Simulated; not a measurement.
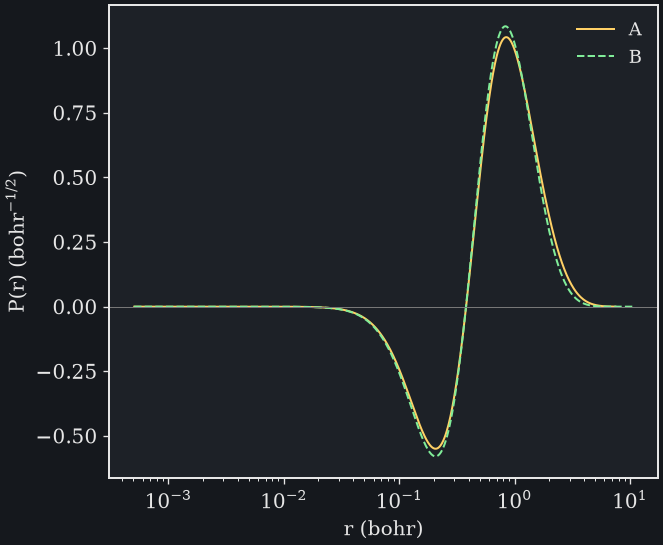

Es³⁺ (Z = 99, 96 electrons) was computed in two configurations: [Rn] 5f7 6d1 7p2 (5f5/2: 6, 5f7/2: 1, 6d3/2: 1, 7p1/2: 2); [Rn] 5f9 6d1 (5f5/2: 6, 5f7/2: 3, 6d3/2: 1). Level of theory: Dirac Kohn-Sham, LDA (Slater exchange, Perdew-Wang correlation), spin-unpolarised, spherical densities, finite nucleus. Computed with the in-house radial solver.

The plot shows P(r) = r R(r) of the 5f7/2 orbital in both runs (large components where relativistic).

Q: Which curve belongs to which run?

Answer: A is [Rn] 5f9 6d1 (5f5/2: 6, 5f7/2: 3, 6d3/2: 1) (⟨r⟩ = 1.08 bohr, eigenvalue −37.2 eV); B is [Rn] 5f7 6d1 7p2 (5f5/2: 6, 5f7/2: 1, 6d3/2: 1, 7p1/2: 2) (⟨r⟩ = 1.02 bohr, eigenvalue −52.8 eV). The orbital is smaller where the other electrons screen the nucleus less.

Two timed runs behind this took 0.19 s of wall time each, on one thread (processor not recorded).
